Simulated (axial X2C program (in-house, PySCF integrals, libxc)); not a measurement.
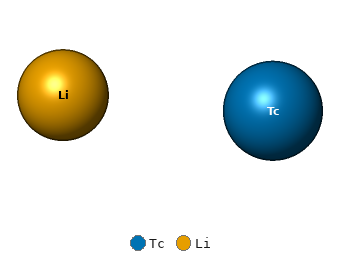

*The molecule at the reference distance of 2.820 Å.*

**TcLi⁻: relativistic diatomic calculation**

System: TcLi⁻, single determinant with M_S = 3/2 and |Λ| = 0 (not the lowest found).
Method: PBE0, spin-free X2C-1e, Tc dyall-acv3z, Li dyall-av3z (cores contracted) (axial X2C program (in-house, PySCF integrals, libxc)).

### Summary

| quantity | value |
| --- | --- |
| outcome | converged; a filled level lies above zero |
| bond length rₑ | 2.759 Å |
| ωₑ | 268.1 cm⁻¹ |
| energy at the minimum | −4292.54132 hartree |
| depth below the fragments | 1.09 eV |
| largest ⟨S²⟩ along the curve | 4.80 |
| hardware | 1 thread of Arm Neoverse V2, 24 GiB of memory available, shared host |
| wall time | 7 s |
| peak memory | 0.63 GiB |

### Notes

The highest filled level (PBE0, up to 0.48 eV) lies above zero. That is common for anions, where the functional's self-interaction leaves the outer electrons unbound; only the finite basis holds them, so such levels depend on it. ⟨S²⟩ reaches 4.80 where a pure state of this multiplicity has 3.75, so the determinant is spin-contaminated. Caveats: 5 of the 10 points asked for were kept.

### The input
```
{"zs": [43, 3], "q": -1, "bas": ["dyall-acv3z", "dyall-av3z"], "levels": ["PBE0", "HF", "BP86"], "cc": true, "r0": 2.61, "thr": -2.0, "nmax": 90, "npts": 10, "nst": 2, "ntry": 6}
```

The line is the task of a batch: nuclear charges, charge, bases, the levels to run, a first guess of the distance and further settings. This report covers PBE0 without spin-orbit coupling. The log is that of the reference distance 2.82 Å, started from orbitals converged before.

The run was one of a batch that the task file lists, launched with:
```bash
python <driver script> task.json out
```

### Log
```
spin-free X2C-1e  PBE0
basis functions 210  fitting functions 927  grid points 5087
iter        total energy     max residual
   1      -4292.541209742     4.39e-05
   2      -4292.541209797     3.07e-05
   3      -4292.541209838     1.43e-05
   4      -4292.541209842     1.58e-05
converged
one-electron -5975.00948977  Coulomb 1789.64007855  exact exchange -32.33408393  xc functional -99.04475731  nuclear repulsion 24.20704263
```

### The points of the curve

| R (Å) | E (hartree) | dipole (D; origin at the first atom, positive when the second is positive) | highest filled (eV) | lowest empty (eV) |
| --- | --- | --- | --- | --- |
| 2.651 | −4292.540903 | −10.28 | 0.48 | 1.24 |
| 2.735 | −4292.541306 | −10.18 | 0.47 | 1.25 |
| 2.820 | −4292.541210 | −10.08 | 0.45 | 1.26 |
| 2.919 | −4292.540632 | −9.96 | 0.43 | 1.27 |
| 3.017 | −4292.539664 | −9.85 | 0.40 | 1.27 |

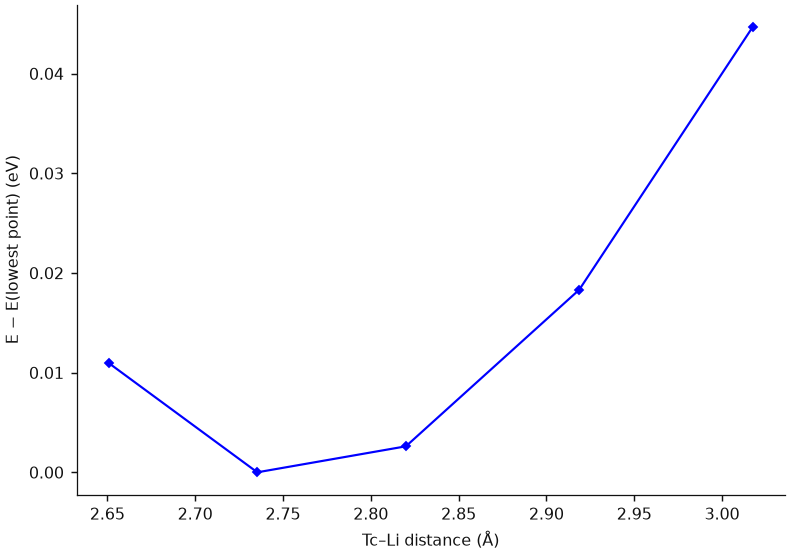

*Energy at 5 bond lengths, for one set of occupations held fixed; the line joins the points.*

A polynomial of degree 3 through 5 points gives rₑ = 2.759 Å, ωₑ = 268.1 cm⁻¹ and Bₑ = 0.3379 cm⁻¹. The minimum lies 1.09 eV below Tc⁻ + Li, each computed as one determinant at the same level.

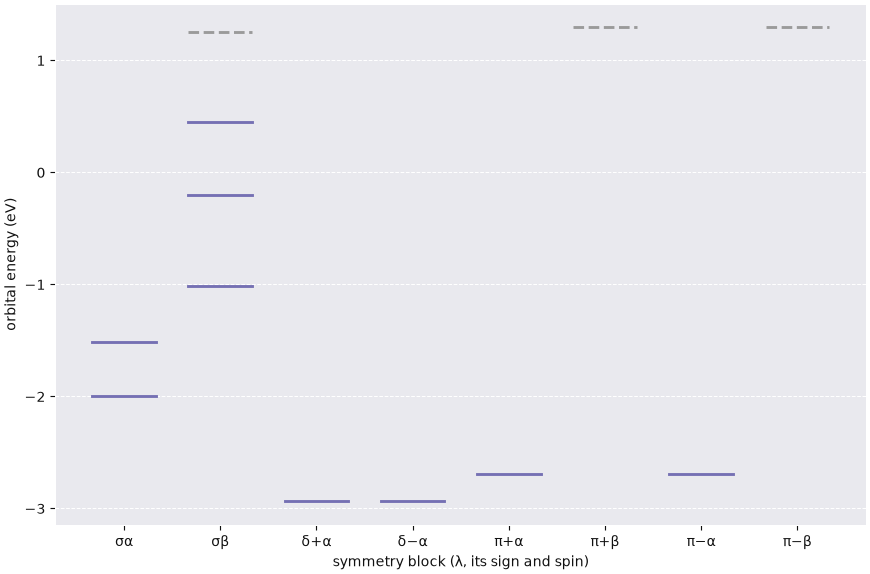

*Orbital energies near the frontier at 2.82 Å, filled (solid) and empty (dashed); a label such as π−α means λ = −1 and α spin.*

The highest filled orbital (σβ; 51 % Li p, 20 % Tc p) lies at 0.45 eV, the lowest empty one (σβ; 93 % Li p, 3 % Tc s) at 1.26 eV. A filled level above zero is held only by the finite basis .
